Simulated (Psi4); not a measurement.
SiHF: geometry relaxation (part 1 of 4)

System: SiHF, SMILES F[SiH].
Method: r2SCAN/def2-TZVP, RKS (Psi4 1.11).

The geometry comes from this level: MMFF94 from SMILES.

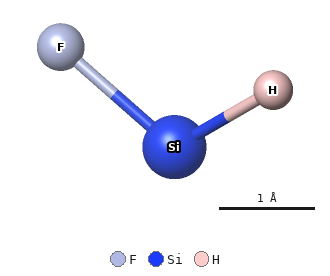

*The input geometry (ball-and-stick view, seen at a tilt).*

Input file (calc.py):
```python
import psi4
from rdkit import Chem
from rdkit.Chem import AllChem

psi4.set_memory('1600 MB')
psi4.set_num_threads(1)
psi4.set_output_file('run.log', False)

rd = Chem.AddHs(Chem.MolFromSmiles('F[SiH]'))
AllChem.EmbedMolecule(rd, randomSeed=29)
AllChem.MMFFOptimizeMolecule(rd, maxIters=2000)
atoms = '\n'.join(Chem.MolToXYZBlock(rd).splitlines()[2:])
m = psi4.geometry('0 1\n' + atoms + '\nsymmetry c1')

psi4.set_options({
    'basis': 'def2-TZVP',
    'geom_maxiter': 60,
})

energy_value, wavefunction = psi4.optimize('r2scan', return_wfn=True)
print(f'total energy {energy_value:.8f} hartree = {energy_value * 27.211386:.5f} eV')
print(m.to_string(dtype='xyz', units='Angstrom'))
for k, v in sorted(psi4.core.scalar_variables().items()):
    print(f'{k:45s} {v:18.10f}')
```

Run as:
```bash
python calc.py
```

What the program printed:
```
-----------------------------------------

    			 OPTKING 3.0: for geometry optimizations

    			        with contributions from

    			-----------------------------------------

		 -- Optimization Parameters --
	GEOM_MAXITER                   =              60
	ALG_GEOM_MAXITER               =              50
	PRINT                          =               1
	OPT_TYPE                       =             MIN
	STEP_TYPE                      =             RFO
	PROGRAM                        =            PSI4
	STEEPEST_DESCENT_TYPE          =         OVERLAP
	CONJUGATE_GRADIENT_TYPE        =        FLETCHER
	OPT_COORDINATES                =        INTERNAL
	RFO_FOLLOW_ROOT                =           False
	RFO_ROOT                       =               0
	ACCEPT_SYMMETRY_BREAKING       =           False
	DYNAMIC_LVL                    =               0
	DYNAMIC_LVL_MAX                =               0
	IRC_STEP_SIZE                  =             0.2
	IRC_DIRECTION                  =         FORWARD
	IRC_POINTS                     =              20
	IRC_MODE                       =          NORMAL
	IRC_CONVERGENCE                =            -0.7
	INTRAFRAG_STEP_LIMIT           =             0.5
	INTRAFRAG_STEP_LIMIT_MIN       =           0.001
	INTRAFRAG_STEP_LIMIT_MAX       =             1.0
	INTERFRAG_STEP_LIMIT           =             0.5
	INTERFRAG_STEP_LIMIT_MIN       =           0.001
	INTERFRAG_STEP_LIMIT_MAX       =             1.0
	ENSURE_BT_CONVERGENCE          =           False
	SIMPLE_STEP_SCALING            =           False
	CONSECUTIVE_BACKSTEPS          =               0
	RFO_NORMALIZATION_MAX          =             100
	RSRFO_ALPHA_MAX                =     100000000.0
	PRINT_TRAJECTORY_XYZ_FILE      =           False
	WRITE_TRAJECTORY               =           False
	FROZEN_DISTANCE                =
	FROZEN_BEND                    =
gradient() will perform analytic gradient computation.

   => Loading Basis Set <=

    Name: DEF2-TZVP
    Role: ORBITAL
    Keyword: BASIS

         ---------------------------------------------------------
                                   SCF
                              RKS Reference
                        1 Threads,   1525 MiB Core
         ---------------------------------------------------------

  ==> Geometry <==

    Molecular point group: c1
    Full point group: Cs

    Geometry (in Angstrom), charge = 0, multiplicity = 1:

       Center              X                  Y                   Z               Mass
    ------------   -----------------  -----------------  -----------------  -----------------
         F            0.838685211301    -0.505519650991     0.000000000000    18.998403162730
         SI          -0.509311788699     0.363486349009     0.000000000000    27.976926534650
         H           -1.671620788699    -0.560776650991     0.000000000000     1.007825032230

  Running in c1 symmetry.

  Rotational constants: A =      9.03116  B =      0.55383  C =      0.52183 [cm^-1]
  Rotational constants: A = 270747.48837  B =  16603.31423  C =  15643.96405 [MHz]
  Nuclear repulsion =   48.458850673844324

  Charge       = 0
  Multiplicity = 1
  Electrons    = 24
  Nalpha       = 12
  Nbeta        = 12

  ==> Algorithm <==

  SCF Algorithm Type is DF.
  DIIS enabled.
  MOM disabled.
  Fractional occupation disabled.
  Guess Type is SAD.
  Energy threshold   = 1.00e-08
  Density threshold  = 1.00e-08
  Integral threshold = 1.00e-12

  ==> Primary Basis <==

  Basis Set: DEF2-TZVP
    Blend: DEF2-TZVP
    Number of shells: 28
    Number of basis functions: 74
    Number of Cartesian functions: 84
    Spherical Harmonics?: true
    Max angular momentum: 3

  ==> DFT Potential <==

   => LibXC <=

    Version 7.1.2

   => Composite Functional: R2SCAN <=

    r2SCAN Meta-GGA XC Functional  (0.1021/acs.jpclett.0c02405)

    Deriv               =              1
    GGA                 =           TRUE
    Meta                =           TRUE

    Exchange Hybrid     =          FALSE
    MP2 Hybrid          =          FALSE

   => Exchange Functionals <=

    1.0000   XC_MGGA_X_R2SCAN

   => Correlation Functionals <=

    1.0000   XC_MGGA_C_R2SCAN

   => LibXC Density Thresholds  <==

    XC_MGGA_C_R2SCAN:  1.00E-15
    XC_MGGA_X_R2SCAN:  1.00E-11

   => Molecular Quadrature <=

    Radial Scheme          =       TREUTLER
    Pruning Scheme         =           NONE
    Nuclear Scheme         =       TREUTLER

    Blocking Scheme        =         OCTREE
    BS radius alpha        =              1
    Pruning alpha          =              1
    Radial Points          =             75
    Spherical Points       =            302
    Total Points           =          65522
    Total Blocks           =            553
    Max Points             =            255
    Max Functions          =             73
    Weights Tolerance      =       1.00E-15

   => Loading Basis Set <=

    Name: (DEF2-TZVP AUX)
    Role: JKFIT
 [-0.01054140 -0.03753402 -0.00000000]
 [ 0.00491931  0.02375092  0.00000000]]
	   0.504843   0.000000   0.000000
	   0.000000   0.175393   0.000000
	   0.000000   0.000000   0.160000

	         Geometry (au)                                       Gradient (au)
   1.5848853548  -0.9552936914   0.0000000000		   0.0048583238   0.0138032824   0.0000000000
  -0.9624597931   0.6868896500   0.0000000000		  -0.0105413976  -0.0375340181  -0.0000000000
  -3.1589054763  -1.0597142879   0.0000000000		   0.0049193071   0.0237509238   0.0000000000

	        --- Internal Coordinate Step in ANG or DEG, aJ/ANG or AJ/DEG ---
	-------------------------------------------------------------------------------
	           Coordinate      Previous         Force          Change          New
	           ----------      --------        ------          ------        ------
	               R(1,2)       1.60383        0.02595        0.00322       1.60705
	               R(2,3)       1.48500        0.15537        0.05304       1.53804
	             B(1,2,3)     108.69999       -0.00330      -14.36450      94.33549
	-------------------------------------------------------------------------------

	                            ===> Fragment 1 <==

	 Z (Atomic Numbers)          Masses                          Geom
	       9.000000            18.998403          1.38228165 -1.05193027  0.00000000
	      14.000000            27.976927         -0.94340018  0.90097984  0.00000000
	       1.000000             1.007825         -2.97536139 -1.17716791  0.00000000

	 - Coordinate -           - BOHR/RAD -       - ANG/DEG -
	 R(1,2)           =         3.036882           1.607049
	 R(2,3)           =         2.906469           1.538037
	 B(1,2,3)         =         1.646465          94.335490

	                                 ==> Convergence Check <==

	Measures of convergence in internal coordinates in au.

	Criteria marked as inactive (o), active & met (*), and active & unmet ( ).

	----------------------------------------------------------------------------------------------~
	   Step    Total Energy     Delta E     Max Force     RMS Force      Max Disp      RMS Disp   ~
	----------------------------------------------------------------------------------------------~
	  Convergence Criteria     1.00e-06 *    3.00e-04 *             o    1.20e-03 *             o~
	----------------------------------------------------------------------------------------------~
	     1    -389.90466994   -3.90e+02      4.33e-02      2.73e-02 o    2.51e-01      1.56e-01 o  ~
	----------------------------------------------------------------------------------------------

 [ 0.00285171 -0.00022779  0.00000000]
 [ 0.00271318 -0.00122303  0.00000000]]

 	   0.504445  -0.007472   0.018921
	  -0.007472   0.170514  -0.002517
	   0.018921  -0.002517   0.205674

	   0.504445  -0.007472   0.018921
	  -0.007472   0.170514  -0.002517
	   0.018921  -0.002517   0.205674

	         Geometry (au)                                       Gradient (au)
   1.4475324034  -1.1360279531   0.0000000000		  -0.0062281626   0.0016770971   0.0000000000
  -0.8781494213   0.8168821570   0.0000000000		   0.0028517129  -0.0002277917   0.0000000000
  -2.9101106338  -1.2612655939   0.0000000000		   0.0027131786  -0.0012230275   0.0000000000

	Current energy:      -389.9103274237
	Energy change for the previous step:
		Actual       :        -0.0056574875
		Projected    :        -0.0063842918

	        --- Internal Coordinate Step in ANG or DEG, aJ/ANG or AJ/DEG ---
	-------------------------------------------------------------------------------
	           Coordinate      Previous         Force          Change          New
	           ----------      --------        ------          ------        ------
	               R(1,2)       1.60705        0.04591        0.00511       1.61216
	               R(2,3)       1.53804        0.00975        0.00420       1.54224
	             B(1,2,3)      94.33549        0.00064        2.28656      96.62205
	-------------------------------------------------------------------------------

	                            ===> Fragment 1 <==

	 Z (Atomic Numbers)          Masses                          Geom
	       9.000000            18.998403          1.49335136 -1.12234017  0.00000000
	      14.000000            27.976927         -0.87695153  0.79157828  0.00000000
	       1.000000             1.007825         -2.95712748 -1.24964951  0.00000000

	 - Coordinate -           - BOHR/RAD -       - ANG/DEG -
	 R(1,2)           =         3.046542           1.612161
	 R(2,3)           =         2.914403           1.542235
	 B(1,2,3)         =         1.686373          96.622046

	                                 ==> Convergence Check <==

	Measures of convergence in internal coordinates in au.

	Criteria marked as inactive (o), active & met (*), and active & unmet ( ).

	----------------------------------------------------------------------------------------------
	   Step    Total Energy     Delta E     Max Force     RMS Force      Max Disp      RMS Disp
	----------------------------------------------------------------------------------------------
	  Convergence Criteria     1.00e-06 *    3.00e-04 *             o    1.20e-03 *             o
	----------------------------------------------------------------------------------------------
	     2    -389.91032742   -5.66e-03      8.39e-03      5.85e-03 o    3.99e-02      2.41e-02 o  ~
	----------------------------------------------------------------------------------------------

 [ 0.00063826 -0.00121760  0.00000000]
 [-0.00038274  0.00022051  0.00000000]]

 	   0.467819  -0.019095   0.016053
	  -0.019095   0.174239  -0.001198
	   0.016053  -0.001198   0.201721

	   0.467819  -0.019095   0.016053
	  -0.019095   0.174239  -0.001198
	   0.016053  -0.001198   0.201721

	         Geometry (au)                                       Gradient (au)
   1.4754989320  -1.1132500691   0.0000000000		  -0.0009836033   0.0011844628   0.0000000000
  -0.8948039495   0.8006683806   0.0000000000		   0.0006382554  -0.0012175959   0.0000000000
  -2.9749799054  -1.2405594107   0.0000000000		  -0.0003827382   0.0002205140   0.0000000000

	Current energy:      -389.9104965765
	Energy change for the previous step:
		Actual       :        -0.0001691528
		Projected    :        -0.0001989570

	        --- Internal Coordinate Step in ANG or DEG, aJ/ANG or AJ/DEG ---
	-------------------------------------------------------------------------------
	           Coordinate      Previous         Force          Change          New
	           ----------      --------        ------          ------        ------
	               R(1,2)       1.61216        0.01016        0.00149       1.61366
	               R(2,3)       1.54224        0.00050        0.00033       1.54257
	             B(1,2,3)      96.62205       -0.00007       -0.27252      96.34952
	-------------------------------------------------------------------------------

	                            ===> Fragment 1 <==

	 Z (Atomic Numbers)          Masses                          Geom
	       9.000000            18.998403          1.47261135 -1.11578920  0.00000000
	      14.000000            27.976927         -0.89584062  0.80490678  0.00000000
	       1.000000             1.007825         -2.97105565 -1.24225868  0.00000000

	 - Coordinate -           - BOHR/RAD -       - ANG/DEG -
	 R(1,2)           =         3.049367           1.613655
	 R(2,3)           =         2.915031           1.542568
	 B(1,2,3)         =         1.681616          96.349525

	                                 ==> Convergence Check <==

	Measures of convergence in internal coordinates in au.

	Criteria marked as inactive (o), active & met (*), and active & unmet ( ).

	----------------------------------------------------------------------------------------------
	   Step    Total Energy     Delta E     Max Force     RMS Force      Max Disp      RMS Disp
	----------------------------------------------------------------------------------------------
	  Convergence Criteria     1.00e-06 *    3.00e-04 *             o    1.20e-03 *             o
	----------------------------------------------------------------------------------------------
	     3    -389.91049658   -1.69e-04      1.23e-03      8.87e-04 o    4.76e-03      3.21e-03 o  ~
	----------------------------------------------------------------------------------------------

 [ 0.00010905 -0.00017079 -0.00000000]
 [-0.00023566 -0.00010525 -0.00000000]]

 	   0.332276  -0.004748   0.013826
	  -0.004748   0.177998   0.001634
	   0.013826   0.001634   0.203198

	   0.332276  -0.004748   0.013826
	  -0.004748   0.177998   0.001634
	   0.013826   0.001634   0.203198

	         Geometry (au)                                       Gradient (au)
   1.4742766740  -1.1172193966   0.0000000000		  -0.0005889637   0.0004644205  -0.0000000000
  -0.8941753017   0.8034765820   0.0000000000		   0.0001090488  -0.0001707882  -0.0000000000
  -2.9693903275  -1.2436888837   0.0000000000		  -0.0002356641  -0.0001052520  -0.0000000000

	Current energy:      -389.9105020001
	Energy change for the previous step:
		Actual       :        -0.0000054236
		Projected    :        -0.0000039365

	        --- Internal Coordinate Step in ANG or DEG, aJ/ANG or AJ/DEG ---
	-------------------------------------------------------------------------------
	           Coordinate      Previous         Force          Change          New
	           ----------      --------        ------          ------        ------
	               R(1,2)       1.61366        0.00392        0.00075       1.61441
	               R(2,3)       1.54257       -0.00053       -0.00017       1.54239
	             B(1,2,3)      96.34952        0.00000        0.00919      96.35871
	-------------------------------------------------------------------------------

	                            ===> Fragment 1 <==

	 Z (Atomic Numbers)          Masses                          Geom
	       9.000000            18.998403          1.47517209 -1.11752075  0.00000000
	      14.000000            27.976927         -0.89479361  0.80356649  0.00000000
	       1.000000             1.007825         -2.96966743 -1.24347744  0.00000000

	 - Coordinate -           - BOHR/RAD -       - ANG/DEG -
	 R(1,2)           =         3.050789           1.614408
	 R(2,3)           =         2.914702           1.542394
	 B(1,2,3)         =         1.681777          96.358714

	                                 ==> Convergence Check <==

	Measures of convergence in internal coordinates in au.

	Criteria marked as inactive (o), active & met (*), and active & unmet ( ).

	----------------------------------------------------------------------------------------------
	   Step    Total Energy     Delta E     Max Force     RMS Force      Max Disp      RMS Disp
	----------------------------------------------------------------------------------------------
	  Convergence Criteria     1.00e-06 *    3.00e-04 *             o    1.20e-03 *             o
	----------------------------------------------------------------------------------------------
	     4    -389.91050200   -5.42e-06      4.76e-04      2.79e-04 o    1.42e-03      8.48e-04 o  ~
	----------------------------------------------------------------------------------------------

 [-0.00025546  0.00004484 -0.00000000]
 [-0.00022947 -0.00006258  0.00000000]]

 	   0.314278   0.011119   0.020301
	   0.011119   0.168795  -0.001671
	   0.020301  -0.001671   0.202014

	   0.314278   0.011119   0.020301
	   0.011119   0.168795  -0.001671
	   0.020301  -0.001671   0.202014

	         Geometry (au)                                       Gradient (au)
   1.4751838894  -1.1174582987   0.0000000000		  -0.0002281105   0.0002041732   0.0000000000
  -0.8947818110   0.8036289474   0.0000000000		  -0.0002554602   0.0000448351  -0.0000000000
  -2.9696556277  -1.2434149839   0.0000000000		  -0.0002294653  -0.0000625784   0.0000000000

	Current energy:      -389.9105020938
	Energy change for the previous step:
		Actual       :        -0.0000000937
		Projected    :        -0.0000003535
```

Run time: the Psi4 run behind this (3 atoms in its input) took 14 s of wall time on one thread of Intel Xeon 6975P-C (Granite Rapids). The host was shared with other jobs.
